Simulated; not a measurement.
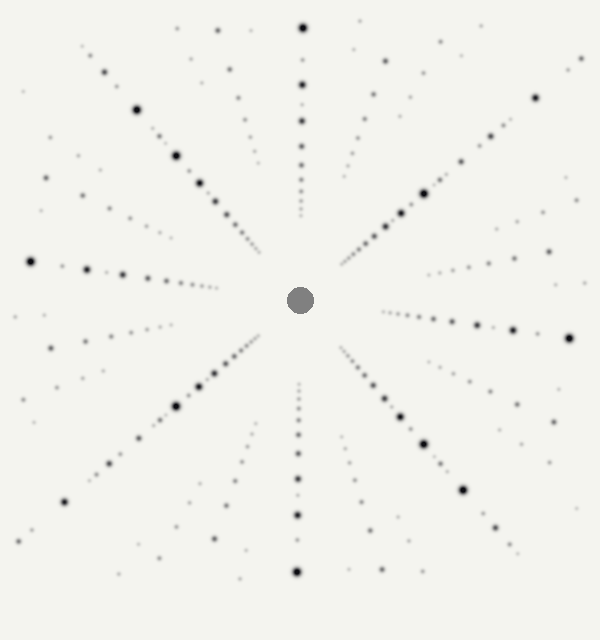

Simulated back-reflection Laue pattern (white X-rays, 0.45 to 2.2 Å, flat plate covering ±45° about the beam, kinematic intensities, seen from the source).

What symmetry does the pattern show?

2mm: a twofold axis with two mirror lines.

The crystal is BaBe, space group Pmmm (No. 47), a = 3.393 Å, b = 3.867 Å, c = 4.921 Å. Structure: coordinates from a relaxation with DFT PBE+D3(BJ), scalar-relativistic, plane waves, PAW; the starting structure was generated, so it need not be a known form of this composition.

The direction [001] points towards the source.

Time and hardware: the PBE+D3(BJ) cell relaxation behind this (2 atoms in its input) took 51 s of wall time on one thread (processor not recorded). The program was a development build.
